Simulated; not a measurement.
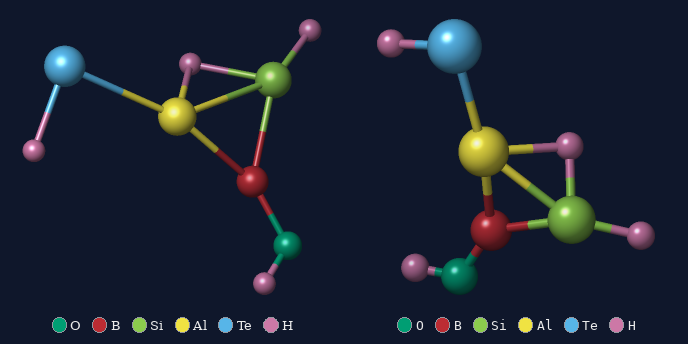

The same structure drawn twice, from different directions.

Identify the structure.

It has 9 atoms: 1 aluminium, 1 boron, 4 hydrogen, 1 oxygen, 1 silicon and 1 tellurium (AlBH₄OSiTe). This geometry has C1 symmetry. Coordination, clear cases only: 1 O bent; 1 Te bent.

The parts below concern this one geometry. Atoms keep their numbers from picture to picture. Computed geometry: PBE0-D4/def2-TZVP optimisation.

**Vibrations**

Harmonic vibrations computed with RKS PBE0-D4/def2-TZVP, core potentials on Te at a stationary point of the same level.

List the wavenumbers.

21 modes: 74, 77, 115, 174, 265, 292, 326, 420, 453, 477, 517, 550, 593, 646, 1016, 1144, 1393, 1836, 2137, 2144, 3880 cm⁻¹.

**Charges**

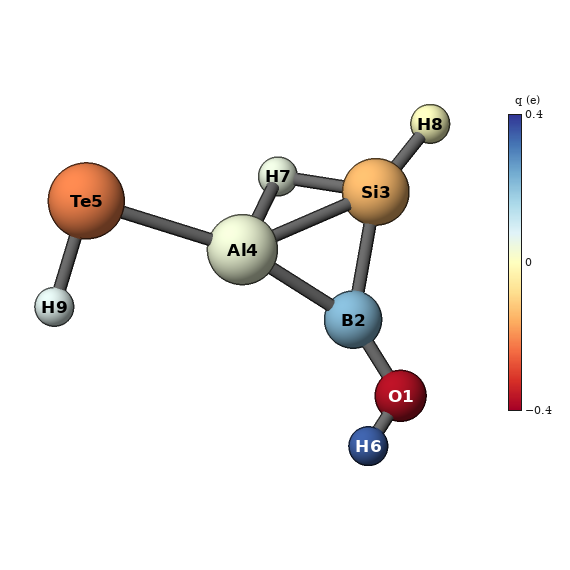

Atoms are coloured by their Mulliken charges. Level of theory: RKS PBE0-D4/def2-TZVP, core potentials on Te.

Give the Mulliken charges atom by atom.

```tsv
atom	value (e)
O1	−0.37
B2	0.21
Si3	−0.14
Al4	0.04
Te5	−0.21
H6	0.34
H7	0.05
H8	0.00
H9	0.07
```

**Electronic properties**

Properties computed with RKS B3LYP-D4/def2-TZVPP, core potentials on Te.

What is the HOMO energy (Kohn–Sham orbital)?

−6.01 eV.

What is the LUMO energy (Kohn–Sham orbital)?

−1.48 eV.

Give the dipole moment at this level.

1.49 D.

Estimate the dispersion correction.

−37.7 kJ/mol.

Mulliken values depend strongly on the basis set and can even reverse the polarity of a bond.

Wall-clock times with 9 atoms in the input: B3LYP-D4/def2-TZVPP single point, 3.2 s; PBE0-D4/def2-TZVP relaxation, 19 s; PBE0-D4/def2-TZVP vibrational analysis, 92 s. They ran on 4 threads (processor not recorded). The times give a sense of scale, and aren't a controlled comparison. The program was a development build.
